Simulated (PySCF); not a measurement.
**Run report: C6H8F2, excited-state calculation**

System: C6H8F2.
Method: TDA PBE0/cc-pVDZ, vertical, gas phase, core orbitals frozen in the response (PySCF 2.14.0).

The geometry comes from this level: GFN2-xTB. It belongs to a series of runs on one base structure; here: PBE0/cc-pVDZ; 6 states, TDA; level_shift 0.2; aux def2-qzvpp-jkfit.

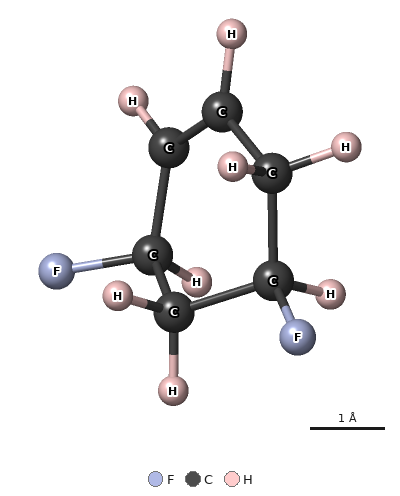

Figure 1. The structure as given in the input (ball-and-stick view, seen at a tilt).

Input file
```
{"job": {"kind": "uv", "xc": "PBE0", "basis": "cc-pVDZ", "nstates": 6, "ntriplets": 0, "tda": true, "scf": {"level_shift": 0.2, "aux": "def2-qzvpp-jkfit"}}, "charge": 0, "multiplicity": 1}
F      0.554070    -2.445951     0.663495
C      0.419521    -1.233554     0.014189
C      1.333204    -0.204382     0.671303
C      0.978559     1.185449     0.245044
C     -0.140985     1.502141    -0.383450
C     -1.186276     0.489396    -0.745451
F     -2.443100     1.027965    -0.530580
C     -1.034679    -0.785526     0.076921
H      0.720046    -1.416470    -1.026457
H      1.228191    -0.286725     1.758100
H      2.377409    -0.418351     0.432521
H      1.702668     1.949469     0.487566
H     -0.367439     2.519359    -0.663921
H     -1.149136     0.271821    -1.824461
H     -1.692183    -1.570574    -0.299245
H     -1.307469    -0.575122     1.113013
```

The first line tells a small driver script what to run in PySCF; the rest is the geometry in Å.

Machine: 1 CPU thread, shared host.

Launch command:
```bash
OMP_NUM_THREADS=1 python <driver script> task.json out
```

What the program printed
```
final grid: 133432 points
cycle   1  E = -432.5648078874  dE =  1.164e+00  |g| = 7.567e-01  |ddm| = 7.049e+00
cycle   2  E = -432.5726260728  dE = -7.818e-03  |g| = 8.102e-01  |ddm| = 2.058e+00
cycle   3  E = -432.6728343203  dE = -1.002e-01  |g| = 1.157e-01  |ddm| = 8.195e-01
cycle   4  E = -432.6754087789  dE = -2.574e-03  |g| = 2.305e-02  |ddm| = 1.951e-01
cycle   5  E = -432.6755317537  dE = -1.230e-04  |g| = 4.023e-03  |ddm| = 5.337e-02
cycle   6  E = -432.6755352687  dE = -3.515e-06  |g| = 1.521e-03  |ddm| = 9.534e-03
cycle   7  E = -432.6755357840  dE = -5.153e-07  |g| = 4.572e-04  |ddm| = 2.915e-03
cycle   8  E = -432.6755358442  dE = -6.019e-08  |g| = 9.678e-05  |ddm| = 9.487e-04
cycle   9  E = -432.6755358487  dE = -4.500e-09  |g| = 4.845e-05  |ddm| = 2.905e-04
cycle  10  E = -432.6755358495  dE = -8.474e-10  |g| = 1.155e-05  |ddm| = 1.163e-04
level shift removed, Fock matrix diagonalised once more
converged SCF energy = -432.6755358495

Static polarisability (au): isotropic 60.671, principal 47.079 62.079 72.854

Singlet excitations
state   eV       nm        f      main configurations
  1   7.4008    167.5   0.20543   H->L 0.69, H-2->L 0.18
  2   7.4420    166.6   0.00102   H-1->L 0.88
  3   7.9230    156.5   0.00038   H->L+1 0.92
  4   8.1662    151.8   0.09053   H-2->L 0.47, H-3->L 0.28, H->L 0.09
  5   8.4888    146.1   0.03625   H-3->L 0.64, H-2->L 0.19, H->L+2 0.08
  6   8.5837    144.4   0.00124   H-4->L 0.57, H->L+2 0.38
```

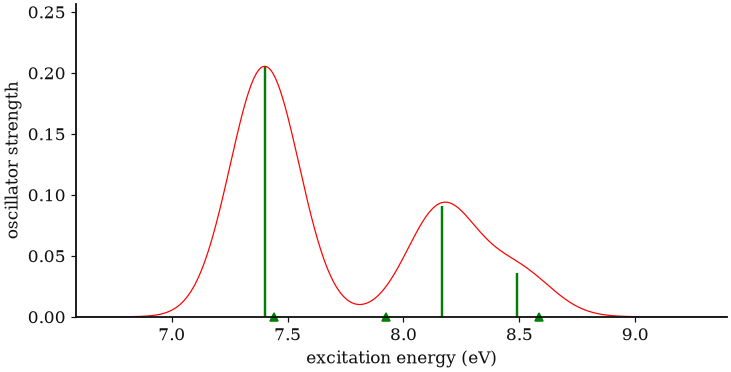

Figure 2. Computed excitations as sticks (degenerate states added up, dark ones marked on the axis), with a Gaussian envelope of 0.35 eV full width at half maximum, scaled to the tallest. Of the 6 states the lowest lies at 7.40 eV (f = 0.205); the strongest line is at 7.40 eV, or 168 nm (f = 0.205).

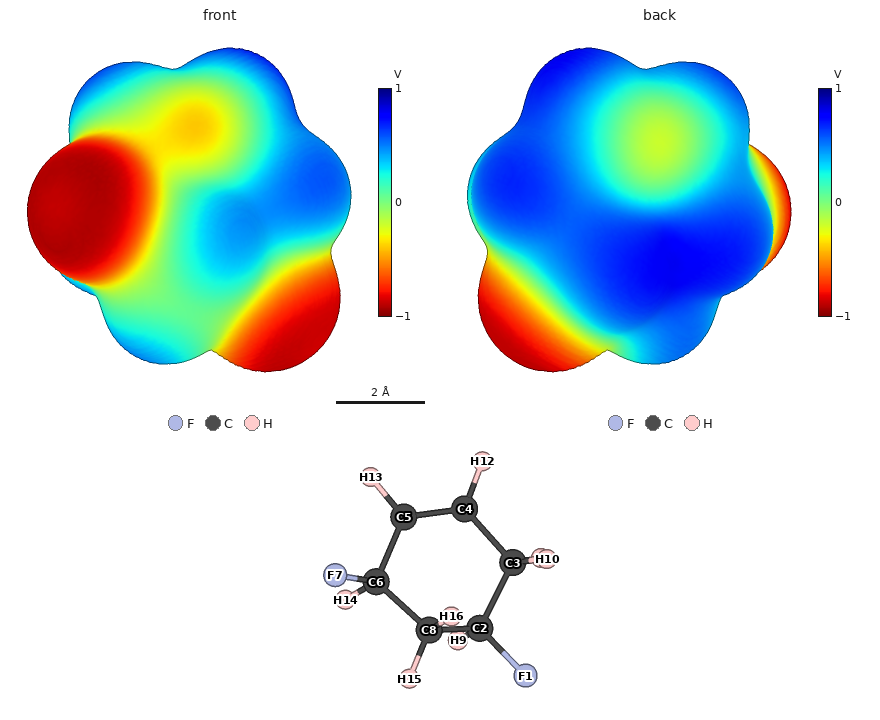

Figure 3. The molecular electrostatic potential painted on the density surface at 0.001 e/bohr³, seen at a tilt and from behind; red is negative and blue positive. The bare structure is drawn below in the same view. Its dipole moment is 1.82 D.

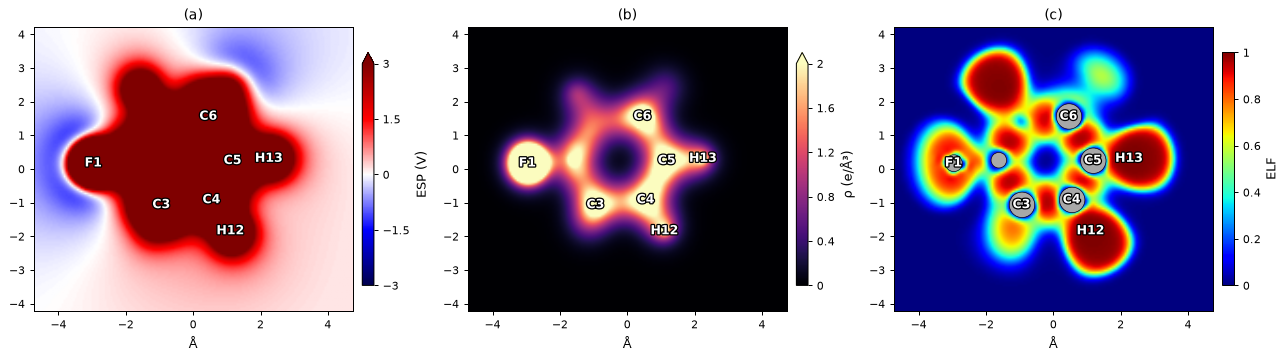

Figure 4. (a) molecular electrostatic potential; (b) electron density; (c) ELF on the plane of atoms C4, C5 and H13. Grey discs, where drawn, cover atomic cores. C–C (1.32 Å): ρ is about 2.3 e/Å³ halfway; the ELF peaks at about 0.90 between the atoms (a double or triple bond). C–H (1.08 Å): ρ at the midpoint is about 2 e/Å³; the ELF climbs to about 1 towards the hydrogen, as it does in any bond to H; a covalent bond by its length. C–C (1.50 Å): ρ at the midpoint is about 1.7 e/Å³; the ELF peaks at about 0.95 between the atoms (localised, shared-pair bonding).

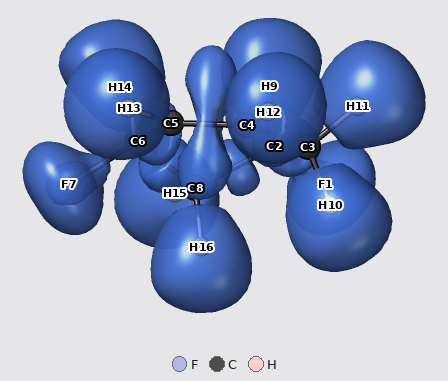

Figure 5. Isosurface of the ELF at 0.75 (blue), seen from the side. Only the valence region is drawn (cores and ρ < 0.01 e/Å³ removed). Values along the shortest contacts: C–C (1.32 Å): the ELF peaks at about 0.90 between the atoms (a multiple bond by its length, whose ELF region spreads away from the axis). C–F (1.38 Å): the ELF peaks at about 0.85 between the atoms (a shared but strongly polarised pair).

Results in brief

```json
{"quantity": "outcome", "value": "converged"}
{"quantity": "total energy", "value": "−432.675536 hartree"}
{"quantity": "HOMO", "value": "−7.55 eV"}
{"quantity": "LUMO", "value": "0.14 eV"}
{"quantity": "dipole moment", "value": "1.82 D"}
{"quantity": "mean polarisability", "value": "60.67 a.u."}
{"quantity": "lowest excitation", "value": "7.40 eV"}
{"quantity": "wall time", "value": "23 s"}
{"quantity": "peak memory", "value": "0.65 GiB"}
```

Settings chosen away from the usual ones: PBE0/cc-pVDZ; 6 states, TDA; level_shift 0.2; aux def2-qzvpp-jkfit.

Hardware: one thread of Arm Neoverse V1. The machine was shared with other jobs.
